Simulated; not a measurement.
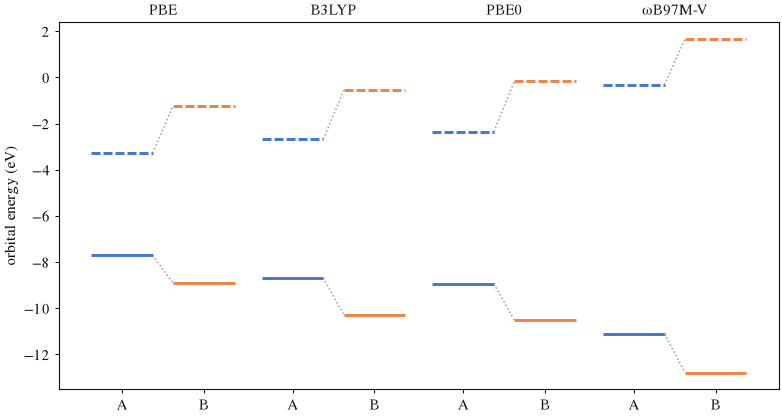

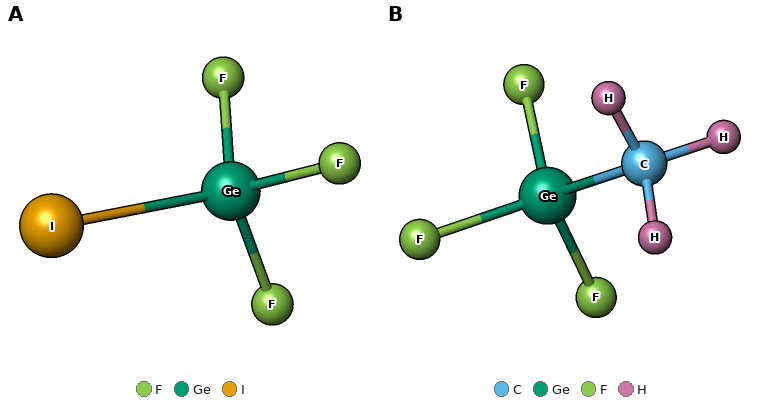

One change: A, GeIF₃ (SMILES [F][Ge]([F])([F])[I]), becomes B, CH₃F₃Ge (SMILES [CH3][Ge]([F])([F])[F]). I on Ge is replaced by CH₃. HOMO (solid) and LUMO (dashed) computed in def2-TZVPP at PBE0-D4/def2-TZVP geometries, both minima by their frequencies, gas phase. Empty levels above zero depend strongly on the basis.

What does the change do to HOMO and LUMO?

Answer. PBE: the HOMO falls by 1.21 eV, the LUMO rises by 2.05 eV, and the separation goes from 4.43 to 7.69 eV. B3LYP: the HOMO falls by 1.59 eV, the LUMO rises by 2.11 eV, and the separation goes from 6.01 to 9.71 eV. PBE0: the HOMO falls by 1.57 eV, the LUMO rises by 2.19 eV, and the separation goes from 6.59 to 10.36 eV. ωB97M-V: the HOMO falls by 1.69 eV, the LUMO rises by 2.00 eV, and the separation goes from 10.78 to 14.47 eV.

Do the functionals agree on the effect?

Answer. They agree on the direction for both levels; the HOMO shift lies between −1.69 and −1.21 eV and the LUMO shift between 2.00 and 2.19 eV, while the separations themselves differ by up to 6.8 eV between functionals.

Known limits of this run: core potentials past krypton; spin-orbit coupling is left out, and with I it can shift these values.
